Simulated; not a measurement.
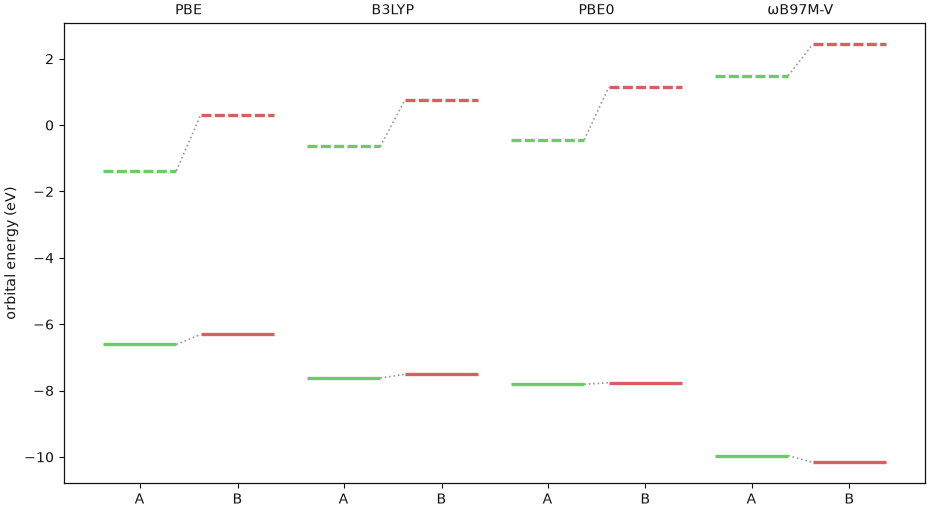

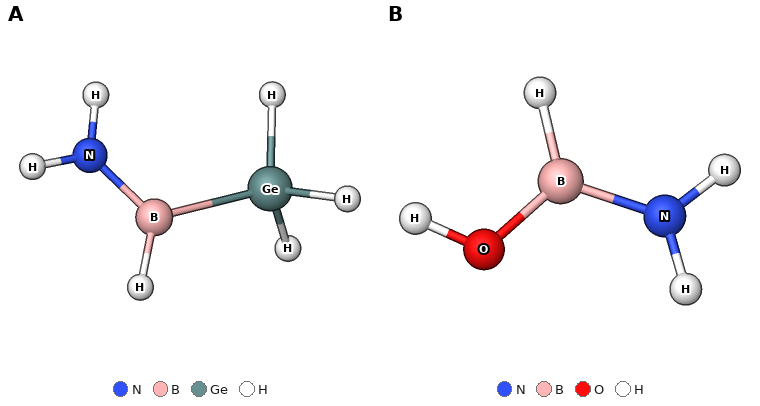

One change: A, BGeNH₆ (SMILES N[BH][GeH3]), becomes B, BNH₄O (SMILES NBO). GeH₃ on B is replaced by OH. HOMO (solid) and LUMO (dashed) computed in def2-TZVPP at PBE0-D4/def2-TZVP geometries, both minima by their frequencies, gas phase. Empty levels above zero depend strongly on the basis.

> What does the change do to HOMO and LUMO?

PBE: the HOMO rises by 0.31 eV, the LUMO rises by 1.68 eV, and the separation goes from 5.24 to 6.62 eV. B3LYP: the HOMO rises by 0.11 eV, the LUMO rises by 1.40 eV, and the separation goes from 6.98 to 8.27 eV. PBE0: the HOMO rises by 0.05 eV, the LUMO rises by 1.58 eV, and the separation goes from 7.37 to 8.91 eV. ωB97M-V: the HOMO falls by 0.20 eV, the LUMO rises by 0.95 eV, and the separation goes from 11.45 to 12.60 eV.

> Do the functionals agree on the effect?

Not on every direction; the HOMO shift lies between −0.20 and 0.31 eV and the LUMO shift between 0.95 and 1.68 eV, while the separations themselves differ by up to 6.2 eV between functionals.
